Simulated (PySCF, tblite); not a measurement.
# C₃H₄O: changes of charge

Aim: compute the changes of charge of C₃H₄O (`CC=C=O`).

Programs: tblite 0.8.0 and PySCF 2.14.0, with routines of our own; each step states its level. All values are computed. Atoms count from 0.

### 1 The starting structure

8 atoms, charge 0, multiplicity 1; geometry from: start built from the parent or by distance geometry.

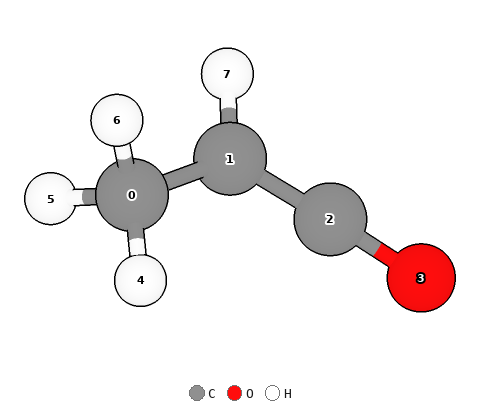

The starting geometry (carbon grey, oxygen red, hydrogen white).

### 2 Geometry optimisation with GFN2-xTB

The job: settings as JSON, then the geometry in Å.

```
{"job": {"kind": "relax", "xc": "GFN2-xTB", "basis": "xTB"}, "charge": 0, "multiplicity": 1}
C     -0.876800    -0.364900    -0.119800
C      0.250200     0.487200     0.213200
C      1.514200     0.169300    -0.027800
O      2.678300    -0.110700    -0.295000
H     -0.652000    -1.283500    -0.662400
H     -1.572200     0.267200    -0.763400
H     -1.419700    -0.568400     0.848400
H      0.096300     1.422500     0.757600
```

Command:

```sh
OMP_NUM_THREADS=1 python redox_run.py task.json out
```

One launch serves the whole session: the jobs run in the order shown.

Output:

```text
step      E/eV     max force
  0    -339.29124    4.928
  1    -339.43413    7.598
  2    -339.50835    5.012
  3    -339.60113    1.300
  4    -339.62331    0.389
  5    -339.62773    0.213
  6    -339.63247    0.197
  7    -339.63406    0.150
  8    -339.63623    0.122
  9    -339.63729    0.087
 10    -339.63787    0.083
 11    -339.63825    0.060
 12    -339.63862    0.064
 13    -339.63885    0.049
 14    -339.63894    0.021
 15    -339.63899    0.025
 16    -339.63905    0.031
 17    -339.63913    0.038
 18    -339.63921    0.026
 19    -339.63926    0.021
 20    -339.63932    0.023
 21    -339.63940    0.039
 22    -339.63948    0.038
 23    -339.63953    0.018
 24    -339.63955    0.012
 25    -339.63956    0.009
```

Step by step:

```csv
step,energy from step 0 (eV),largest force (eV/Å)
0,0.0000,4.9277
1,-0.1429,7.5984
2,-0.2171,5.0124
3,-0.3099,1.2996
4,-0.3321,0.3891
5,-0.3365,0.2127
6,-0.3412,0.1967
7,-0.3428,0.1498
8,-0.3450,0.1216
9,-0.3460,0.0870
10,-0.3466,0.0833
11,-0.3470,0.0600
12,-0.3474,0.0641
13,-0.3476,0.0487
14,-0.3477,0.0209
15,-0.3477,0.0248
16,-0.3478,0.0309
17,-0.3479,0.0375
18,-0.3480,0.0260
19,-0.3480,0.0206
20,-0.3481,0.0227
21,-0.3482,0.0385
22,-0.3482,0.0383
23,-0.3483,0.0183
24,-0.3483,0.0119
25,-0.3483,0.0091
```

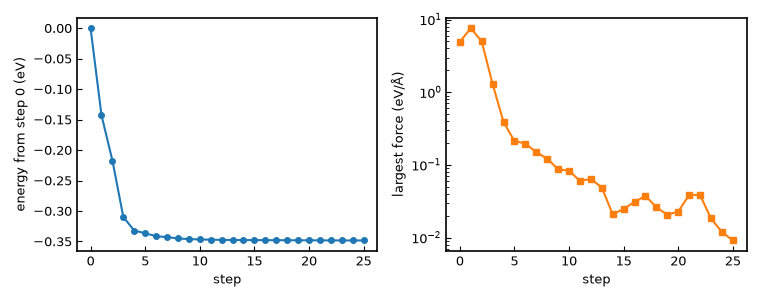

Energy and force, step by step.

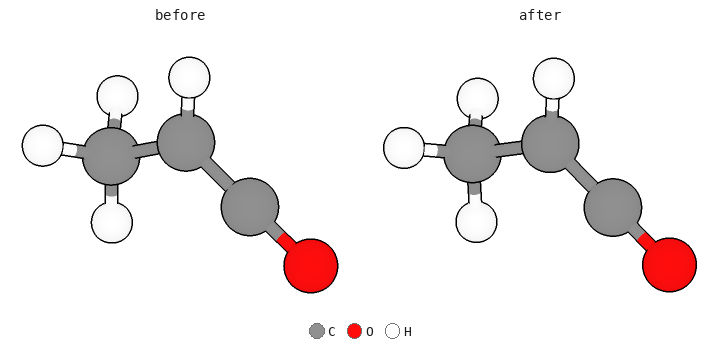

The geometry before (left) and after (right).

Distances of close pairs at the start and the end, largest changes first:

```csv
bond,before (Å),after (Å),change (Å)
C2–O3,1.227,1.166,-0.061
C0–C1,1.452,1.505,+0.054
C0–H5,1.139,1.089,-0.050
C0–H6,1.129,1.090,-0.039
C1–C2,1.325,1.292,-0.033
C1–H7,1.093,1.078,-0.015
C0–H4,1.090,1.086,-0.004
```

The final coordinates are the input of the step that follows.

### 3 Infrared spectrum with GFN2-xTB

The job: settings as JSON, then the geometry in Å.

```
{"job": {"kind": "ir", "xc": "GFN2-xTB", "basis": "xTB"}, "charge": 0, "multiplicity": 1}
C     -0.905747    -0.335590    -0.109664
C      0.298862     0.498174     0.235833
C      1.516862     0.170357    -0.043761
O      2.617402    -0.122016    -0.293972
H     -0.608347    -1.243248    -0.626960
H     -1.580152     0.229353    -0.752151
H     -1.447023    -0.609903     0.795206
H      0.126258     1.431698     0.746339
```

Output:

```text
mode    cm-1     km/mol
  1     128.3      0.02
  2     179.5      1.43
  3     410.4     37.47
  4     568.8     22.50
  5     585.1     12.19
  6     938.8      4.59
  7    1041.8     13.96
  8    1044.2      0.60
  9    1138.1      2.62
 10    1398.6      0.02
 11    1405.7     21.96
 12    1478.5      4.97
 13    1492.7      2.28
 14    2290.8    991.12
 15    2997.1     30.26
 16    3012.0     28.86
 17    3053.6     18.85
 18    3086.4      5.34
ZPE 157.013  H(298)-E 172.381  G(298)-E 86.207 kJ/mol  S 289.03 J/(mol K)
```

Hardware: 1 thread of Intel Xeon Platinum 8259CL at 2.50GHz, shared host.

Which atoms move in the most intense modes:

```csv
cm⁻¹,km/mol,atoms
410,37.5,"C2 68 %, C1 16 %, O3 14 %"
569,22.5,"H7 73 %, C1 13 %"
1042,14.0,"C1 29 %, H7 27 %, H4 18 %, C0 11 %"
1406,22.0,"C1 49 %, O3 21 %"
2291,991.1,"C2 69 %, O3 19 %, C1 11 %"
2997,30.3,"H6 49 %, H5 42 %"
3012,28.9,"H5 52 %, H6 44 %"
3054,18.9,H4 90 %
```

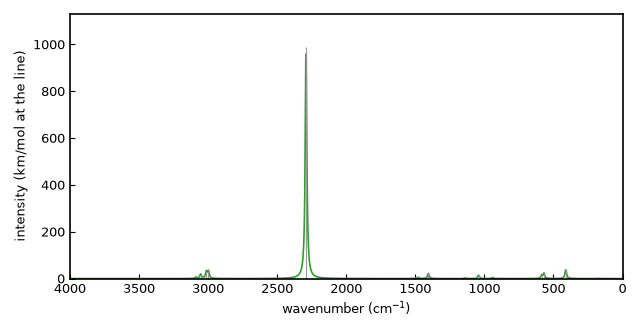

The infrared spectrum from these modes, unscaled. Lines are broadened to a width of 14 cm⁻¹ (Lorentzian).

### 4 Relaxing the molecule at PBE0-D3(BJ)/def2-SVP

The job, as its differences from that of step 3:

```diff
@@ -1,2 +1,2 @@
-{"job": {"kind": "ir", "xc": "GFN2-xTB", "basis": "xTB"}, "charge": 0, "multiplicity": 1}
+{"job": {"xc": "PBE0", "basis": "def2-SVP", "d3": "d3bj", "grid": 1, "kind": "geom"}, "charge": 0, "multiplicity": 1}
 C     -0.905747    -0.335590    -0.109664
```

Output:

```text
step   0  E = -191.55188978  max force = 0.030888
step   1  E = -191.55341270  max force = 0.002702
step   2  E = -191.55343173  max force = 0.000190
step   3  E = -191.55343101  max force = 0.000246
optimisation converged
```

Wall time 9.8 s (1 thread of Intel Xeon Platinum 8259CL at 2.50GHz, shared host).

Step by step:

```csv
step,energy from step 0 (eV),largest force component (eV/Å)
0,0.0000,1.5883
1,-0.0414,0.1389
2,-0.0420,0.0098
3,-0.0419,0.0126
```

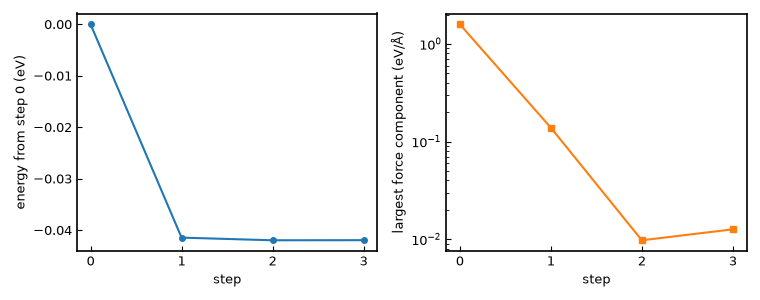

Energy and largest force along the relaxation.

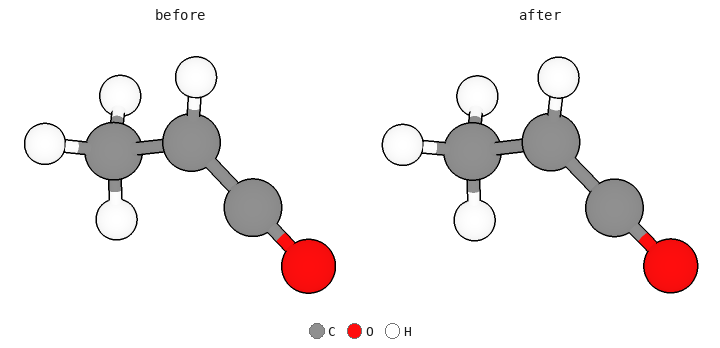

The geometry before (left) and after (right).

Distances of close pairs at the start and the end, largest changes first:

```csv
bond,before (Å),after (Å),change (Å)
C1–C2,1.292,1.317,+0.025
C1–H7,1.078,1.094,+0.016
C0–H4,1.086,1.099,+0.013
C0–H5,1.089,1.102,+0.012
C0–H6,1.090,1.102,+0.012
C2–O3,1.166,1.164,-0.002
C0–C1,1.505,1.504,-0.002
```

The next job starts from the end point, and lists it.

```csv
at the end point,value
point group (found at 0.08 Å tolerance),Cs
"rotational constants (GHz, main isotopes)","39.941, 4.448, 4.106"
dipole moment (D),1.72
```

### 5 Harmonic vibrations (C₃H₄O): PBE0-D3(BJ)/def2-SVP

The job: settings as JSON, then the geometry in Å.

```
{"job": {"xc": "PBE0", "basis": "def2-SVP", "d3": "d3bj", "grid": 2, "kind": "hessian"}, "charge": 0, "multiplicity": 1}
C     -0.910601    -0.338504    -0.096897
C      0.289437     0.504615     0.234854
C      1.530261     0.181745    -0.064738
O      2.627575    -0.101430    -0.330711
H     -0.622883    -1.261621    -0.619176
H     -1.612419     0.206384    -0.748413
H     -1.457903    -0.629377     0.814008
H      0.172993     1.457239     0.760480
```

Output:

```text
coarse grid: 6824 points
cycle   1  E = -191.4379119772  dE =  4.957e-01  |g| = 6.304e-01  |ddm| = 2.993e+00
cycle   2  E = -191.2095816008  dE =  2.283e-01  |g| = 1.274e+00  |ddm| = 1.351e+00
cycle   3  E = -191.5106546572  dE = -3.011e-01  |g| = 1.792e-01  |ddm| = 9.678e-01
cycle   4  E = -191.5182546463  dE = -7.600e-03  |g| = 5.390e-02  |ddm| = 1.969e-01
cycle   5  E = -191.5189596873  dE = -7.050e-04  |g| = 1.167e-02  |ddm| = 6.407e-02
cycle   6  E = -191.5189958314  dE = -3.614e-05  |g| = 2.205e-03  |ddm| = 1.446e-02
cycle   7  E = -191.5189970070  dE = -1.176e-06  |g| = 5.211e-04  |ddm| = 2.532e-03
final grid: 66320 points
cycle   8  E = -191.5534155409  dE =  1.262e-06  |g| = 1.040e-02  |ddm| = 1.917e-02
cycle   9  E = -191.5533392406  dE =  7.630e-05  |g| = 2.191e-02  |ddm| = 2.275e-02
cycle  10  E = -191.5534376679  dE = -9.843e-05  |g| = 1.617e-03  |ddm| = 1.671e-02
cycle  11  E = -191.5534383001  dE = -6.322e-07  |g| = 1.075e-04  |ddm| = 1.475e-03
cycle  12  E = -191.5534383028  dE = -2.623e-09  |g| = 3.818e-05  |ddm| = 1.615e-04
cycle  13  E = -191.5534383031  dE = -3.636e-10  |g| = 8.520e-06  |ddm| = 4.178e-05
cycle  14  E = -191.5534383031  dE = -1.376e-11  |g| = 3.531e-06  |ddm| = 1.028e-05
converged SCF energy = -191.5534383031

mode    cm-1
  1     141.8
  2     206.2
  3     513.5
  4     567.1
  5     652.0
  6     913.6
  7    1039.2
  8    1076.5
  9    1149.7
 10    1391.7
 11    1433.2
 12    1452.6
 13    1491.9
 14    2284.7
 15    3051.3
 16    3131.2
 17    3164.8
 18    3209.0
ZPE 160.718  H(298)-E 175.600  G(298)-E 90.369 kJ/mol  S 285.87 J/(mol K)
```

Wall time 74 s (1 thread of Intel Xeon Platinum 8259CL at 2.50GHz, shared host); peak memory 1.1 GiB.

Zero-point energy 160.72 kJ/mol (xTB gave 157.01).

### 6 Single point (C₃H₄O): wB97X-D3(BJ)/ma-def2-TZVP

Geometry: PBE0-D3(BJ)/def2-SVP.

The job, as its differences from that of step 5:

```diff
@@ -1,2 +1,2 @@
-{"job": {"xc": "PBE0", "basis": "def2-SVP", "d3": "d3bj", "grid": 2, "kind": "hessian"}, "charge": 0, "multiplicity": 1}
+{"job": {"kind": "sp", "xc": "wB97X", "basis": "ma-def2-TZVP", "d3": "d3bj", "grid": 2}, "charge": 0, "multiplicity": 1}
 C     -0.910601    -0.338504    -0.096897
```

Output:

```text
coarse grid: 6824 points
cycle   1  E = -191.9753857195  dE =  6.229e-01  |g| = 6.537e-01  |ddm| = 2.126e+00
cycle   2  E = -191.9050118836  dE =  7.037e-02  |g| = 9.652e-01  |ddm| = 8.505e-01
cycle   3  E = -192.0613292335  dE = -1.563e-01  |g| = 6.925e-02  |ddm| = 4.684e-01
cycle   4  E = -192.0622041243  dE = -8.749e-04  |g| = 3.595e-02  |ddm| = 6.920e-02
cycle   5  E = -192.0625368437  dE = -3.327e-04  |g| = 6.567e-03  |ddm| = 3.312e-02
cycle   6  E = -192.0625557860  dE = -1.894e-05  |g| = 1.721e-03  |ddm| = 8.979e-03
cycle   7  E = -192.0625583447  dE = -2.559e-06  |g| = 7.751e-04  |ddm| = 4.063e-03
final grid: 66320 points
cycle   8  E = -192.0565556381  dE = -2.421e-05  |g| = 4.719e-03  |ddm| = 5.517e-02
cycle   9  E = -192.0565522904  dE =  3.348e-06  |g| = 6.513e-03  |ddm| = 5.279e-03
cycle  10  E = -192.0565593748  dE = -7.084e-06  |g| = 2.674e-04  |ddm| = 3.093e-03
cycle  11  E = -192.0565593903  dE = -1.559e-08  |g| = 1.228e-04  |ddm| = 3.894e-04
cycle  12  E = -192.0565593942  dE = -3.865e-09  |g| = 2.230e-05  |ddm| = 1.176e-04
converged SCF energy = -192.0565593942
```

It took 6.2 s on 1 thread of Intel Xeon Platinum 8259CL at 2.50GHz, shared host; peak memory 0.58 GiB.

### 7 Single point (C₃H₄O+ (doublet)): wB97X-D3(BJ)/ma-def2-TZVP

Geometry: PBE0-D3(BJ)/def2-SVP, that of another charge or spin state.

The job, as its differences from that of step 6:

```diff
@@ -1,2 +1,2 @@
-{"job": {"kind": "sp", "xc": "wB97X", "basis": "ma-def2-TZVP", "d3": "d3bj", "grid": 2}, "charge": 0, "multiplicity": 1}
+{"job": {"kind": "sp", "xc": "wB97X", "basis": "ma-def2-TZVP", "d3": "d3bj", "grid": 2}, "charge": 1, "multiplicity": 2}
 C     -0.910601    -0.338504    -0.096897
```

Output:

```text
final grid: 66320 points
cycle   1  E = -191.7113210106  dE = -3.188e-02  |g| = 1.557e-01  |ddm| = 3.184e-01
cycle   2  E = -191.7177224313  dE = -6.401e-03  |g| = 1.016e-01  |ddm| = 1.654e-01
cycle   3  E = -191.7222026438  dE = -4.480e-03  |g| = 3.493e-02  |ddm| = 7.019e-02
cycle   4  E = -191.7226302639  dE = -4.276e-04  |g| = 8.218e-03  |ddm| = 1.770e-02
cycle   5  E = -191.7226981831  dE = -6.792e-05  |g| = 3.844e-03  |ddm| = 9.294e-03
cycle   6  E = -191.7227257465  dE = -2.756e-05  |g| = 1.337e-03  |ddm| = 6.664e-03
cycle   7  E = -191.7227312157  dE = -5.469e-06  |g| = 5.317e-04  |ddm| = 3.294e-03
cycle   8  E = -191.7227320006  dE = -7.849e-07  |g| = 2.785e-04  |ddm| = 1.130e-03
cycle   9  E = -191.7227322245  dE = -2.240e-07  |g| = 1.459e-04  |ddm| = 5.998e-04
cycle  10  E = -191.7227322821  dE = -5.759e-08  |g| = 6.348e-05  |ddm| = 3.114e-04
cycle  11  E = -191.7227322938  dE = -1.171e-08  |g| = 1.683e-05  |ddm| = 1.786e-04
cycle  12  E = -191.7227322945  dE = -6.236e-10  |g| = 7.611e-06  |ddm| = 5.139e-05
converged SCF energy = -191.7227322945
```

Wall time 14 s (1 thread of Intel Xeon Platinum 8259CL at 2.50GHz, shared host); peak memory 0.61 GiB.

### 8 Geometry optimisation with GFN2-xTB

This step treats C3H4O+ (doublet), labelled `C[CH]C#[O+]` (the label fixes atoms and charge, not where charge and spin sit).

The job: settings as JSON, then the geometry in Å.

```
{"job": {"kind": "relax", "xc": "GFN2-xTB", "basis": "xTB"}, "charge": 1, "multiplicity": 2}
C     -0.894400    -0.344600    -0.102200
C      0.278700     0.513300     0.211800
C      1.547700     0.174100    -0.061500
O      2.625100    -0.086800    -0.351300
H     -0.626100    -1.265500    -0.607800
H     -1.623400     0.204700    -0.757200
H     -1.457500    -0.623500     0.803000
H      0.184400     1.466300     0.765500
```

Output:

```text
step      E/eV     max force
  0    -325.74566    1.914
  1    -325.68478    5.933
  2    -325.79083    0.424
  3    -325.80206    0.349
  4    -325.82103    0.277
  5    -325.82397    0.170
  6    -325.82836    0.156
  7    -325.82915    0.090
  8    -325.82988    0.095
  9    -325.83046    0.090
 10    -325.83096    0.067
 11    -325.83120    0.042
 12    -325.83134    0.043
 13    -325.83148    0.042
 14    -325.83161    0.037
 15    -325.83169    0.028
 16    -325.83175    0.029
 17    -325.83181    0.028
 18    -325.83190    0.035
 19    -325.83199    0.039
 20    -325.83206    0.030
 21    -325.83213    0.029
 22    -325.83219    0.032
 23    -325.83224    0.021
 24    -325.83226    0.010
 25    -325.83226    0.006
```

Relaxation path: (the energy doesn't fall at every step)

```csv
step,energy from step 0 (eV),largest force (eV/Å)
0,0.0000,1.9137
1,0.0609,5.9330
2,-0.0452,0.4240
3,-0.0564,0.3490
4,-0.0754,0.2773
5,-0.0783,0.1700
6,-0.0827,0.1564
7,-0.0835,0.0900
8,-0.0842,0.0949
9,-0.0848,0.0897
10,-0.0853,0.0670
11,-0.0855,0.0416
12,-0.0857,0.0428
13,-0.0858,0.0417
14,-0.0860,0.0367
15,-0.0860,0.0276
16,-0.0861,0.0287
17,-0.0862,0.0278
18,-0.0862,0.0355
19,-0.0863,0.0391
20,-0.0864,0.0298
21,-0.0865,0.0292
22,-0.0865,0.0323
23,-0.0866,0.0214
24,-0.0866,0.0099
25,-0.0866,0.0064
```

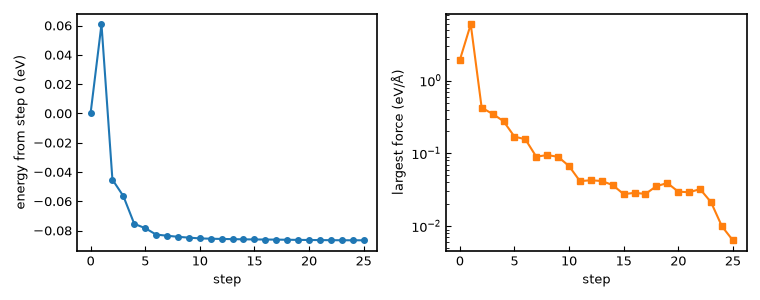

Energy and largest force along the relaxation.

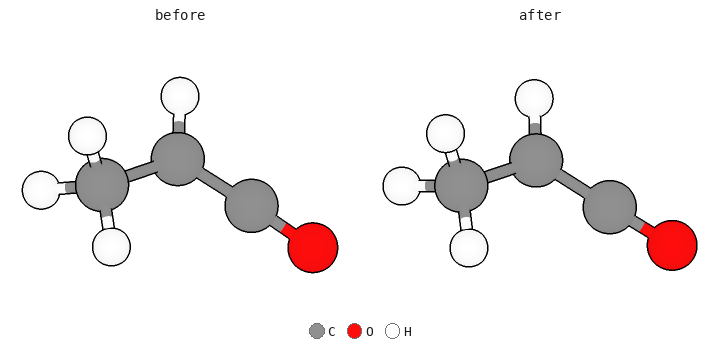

The geometry before (left) and after (right).

Close pairs (by a distance rule), those that changed most:

```csv
bond,before (Å),after (Å),change (Å)
C0–C1,1.487,1.452,-0.035
C0–H5,1.123,1.103,-0.021
C2–O3,1.146,1.129,-0.016
C1–H7,1.106,1.090,-0.016
C1–C2,1.342,1.345,+0.003
C0–H4,1.084,1.087,+0.003
C0–H6,1.102,1.102,+0.000
```

The final coordinates are the input of the step that follows.

### 9 Harmonic vibrations with GFN2-xTB

The job: settings as JSON, then the geometry in Å.

```
{"job": {"kind": "ir", "xc": "GFN2-xTB", "basis": "xTB"}, "charge": 1, "multiplicity": 2}
C     -0.874895    -0.352469    -0.110275
C      0.279192     0.468801     0.208956
C      1.556845     0.170919    -0.086851
O      2.636507    -0.058927    -0.325915
H     -0.631400    -1.278539    -0.625352
H     -1.602297     0.233509    -0.696131
H     -1.455781    -0.558276     0.803804
H      0.126403     1.412858     0.732041
```

Output:

```text
mode    cm-1     km/mol
  1     151.3     13.59
  2     189.6      1.86
  3     424.5     11.32
  4     590.8     11.00
  5     659.8     44.16
  6     876.2     23.80
  7     913.1     27.97
  8    1044.1      1.84
  9    1144.1     11.22
 10    1267.6    263.67
 11    1279.9     54.15
 12    1347.2     14.38
 13    1423.4     23.80
 14    2287.1    795.52
 15    2828.6     80.22
 16    2895.1     95.80
 17    2967.7     69.05
 18    3060.7      8.17
ZPE 151.632  H(298)-E 166.807  G(298)-E 79.521 kJ/mol  S 292.76 J/(mol K)
```

Which atoms move in the most intense modes:

```csv
cm⁻¹,km/mol,atoms
660,44.2,"H7 55 %, C1 25 %"
913,28.0,"C0 23 %, H6 20 %, H5 18 %, O3 12 %"
1268,263.7,"H6 43 %, H5 42 %, C0 12 %"
1280,54.1,"H4 59 %, H5 17 %, H6 16 %"
2287,795.5,"C2 67 %, O3 30 %"
2829,80.2,"H5 48 %, H6 44 %"
2895,95.8,"H6 49 %, H5 45 %"
2968,69.0,H7 92 %
```

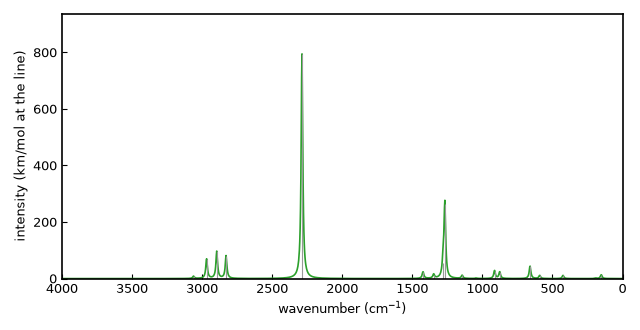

The infrared spectrum from these modes, unscaled. Lines are broadened to a width of 14 cm⁻¹ (Lorentzian).

### 10 Geometry optimisation at PBE0-D3(BJ)/def2-SVP

This step treats C3H4O+ (doublet), labelled `C[CH]C#[O+]` (the label fixes atoms and charge, not where charge and spin sit).

The job, as its differences from that of step 9:

```diff
@@ -1,2 +1,2 @@
-{"job": {"kind": "ir", "xc": "GFN2-xTB", "basis": "xTB"}, "charge": 1, "multiplicity": 2}
+{"job": {"xc": "PBE0", "basis": "def2-SVP", "d3": "d3bj", "grid": 1, "kind": "geom"}, "charge": 1, "multiplicity": 2}
 C     -0.874895    -0.352469    -0.110275
```

Output:

```text
step   0  E = -191.22926151  max force = 0.027555
step   1  E = -191.23114678  max force = 0.002786
step   2  E = -191.23117984  max force = 0.000229
step   3  E = -191.23117973  max force = 0.000055
optimisation converged
```

Run time: 12 s. Hardware: 1 thread of Intel Xeon Platinum 8259CL at 2.50GHz, shared host.

Along the way:

```csv
step,energy from step 0 (eV),largest force component (eV/Å)
0,0.0000,1.4169
1,-0.0513,0.1433
2,-0.0522,0.0118
3,-0.0522,0.0028
```

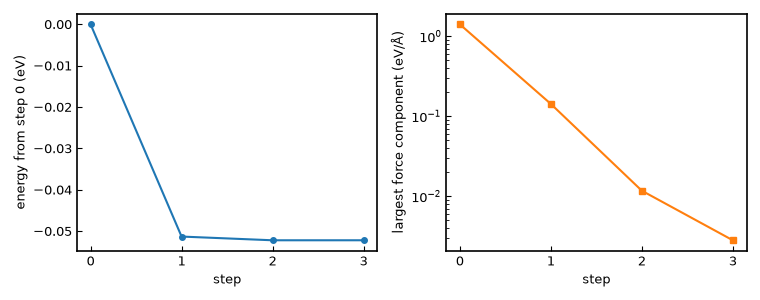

Energy and force, step by step.

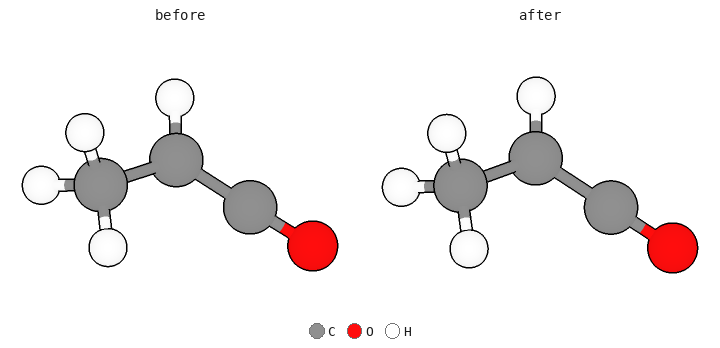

The geometry before (left) and after (right).

Close pairs (by a distance rule), those that changed most:

```csv
bond,before (Å),after (Å),change (Å)
C1–C2,1.345,1.380,+0.035
C0–C1,1.452,1.470,+0.018
C1–H7,1.090,1.102,+0.012
C0–H4,1.087,1.096,+0.009
C0–H5,1.103,1.109,+0.006
C0–H6,1.102,1.109,+0.006
C2–O3,1.129,1.129,-0.000
```

The next job starts from the end point, and lists it.

```csv
at the end point,value
point group (found at 0.08 Å tolerance),Cs
"rotational constants (GHz, main isotopes)","40.072, 4.438, 4.096"
⟨S²⟩,0.756
```

(Continued in part 2 of 2.)
